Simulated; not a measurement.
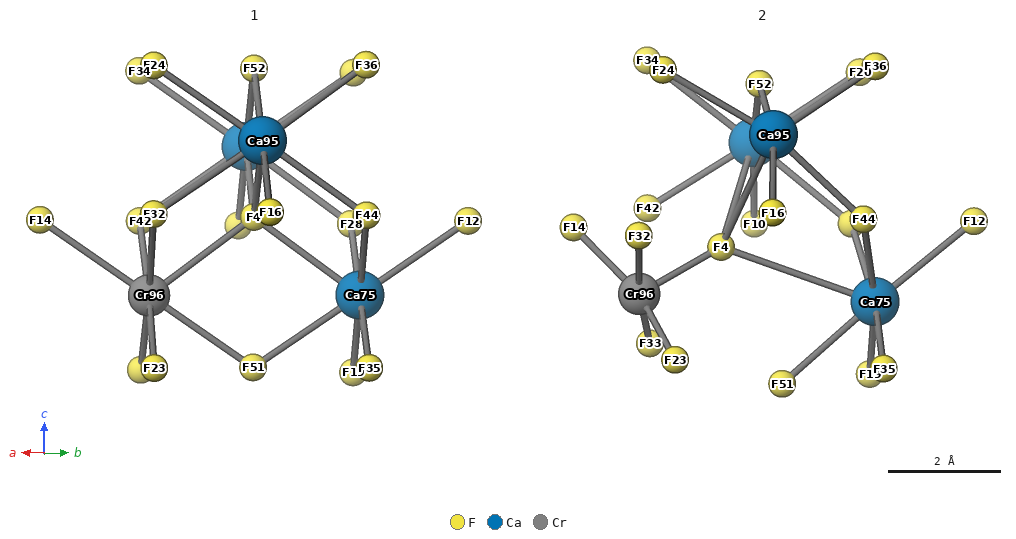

Two geometries of a defect cell of composition F$_{64}$Ca$_{31}$Cr (cell charge +3), drawn at one scale. One is the start of a relaxation, the other its converged end. A ball-and-stick model of the atoms within 4.2 Å of the atom that moves most (axes of the cell of the calculation (origin shifted)), seen from a free direction.

These are results of an electronic-structure code, DFT, PBEsol, PAW, plane waves, not measurements. Settings: plane-wave cutoff 420 eV; k-point mesh 1 × 1 × 1; mesh shifted by (0.25, 0.25, 0.25); collinear spin; atoms relaxed in a fixed cell; force threshold 0.03 eV/Å; at most 80 steps.

> Which geometry has the lower energy?

Structure 2 is the relaxed one. After 19 geometry steps the energy has fallen by 5.293 eV per cell of the calculation. The largest force component goes from 1.4 to 0.028 eV/Å. The forces were under the threshold at step 5, but the run went on from there. An F atom moves most: 0.92 Å along [1 −1 −1]. By element the largest moves are F 0.92 Å, Cr 0.46 Å, Ca 0.24 Å. The cell stays as it was. Near-neighbour distances that change, for instance: Cr–F 2.279 → 3.072 Å, Cr–F 2.383 → 3.071 Å, Ca–F 2.372 → 3.031 Å, Cr–F 2.389 → 1.762 Å. Bonds break, among them: Cr–F (2.28 → 3.07 Å). Among the angles between lasting bonds that change: Ca–F–Cr 109.8° → 117.3°. The run may lie on a higher electronic state than the lowest, so the end point isn't shown to be the ground-state structure. The run took 35 s on 1 × NVIDIA GB200 with 8 threads of Arm Neoverse-V2, peak memory 2.6 GiB.

Limits of the set-up: the cell is charged, on a uniform background, and energies carry no finite-size correction.
